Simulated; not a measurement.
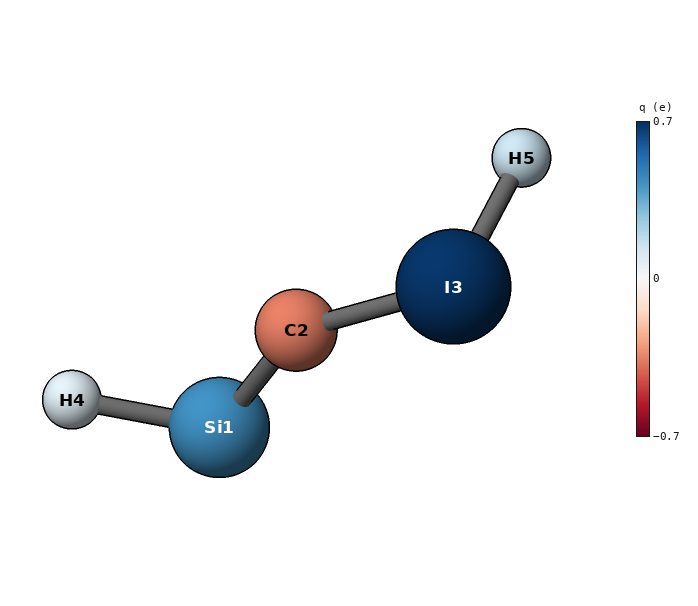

Atoms are coloured by their Mulliken charges. State: charge +1, singlet. The geometry was computed by an optimisation with PBE-D4/def2-SVP. No frequency run is at hand to confirm it as a minimum. Method: RKS PBE-D4/def2-SVP, core potentials on I.

Give the Mulliken charges atom by atom.

```csv
atom,value (e)
Si1,0.43
C2,−0.36
I3,0.68
H4,0.09
H5,0.15
```

Mulliken values depend strongly on the basis set and can even reverse the polarity of a bond.

Timing: the run behind this (5 atoms in its input) took 18 s on 2 threads of Arm Neoverse V1. The host was shared with other jobs. The program was a development build.
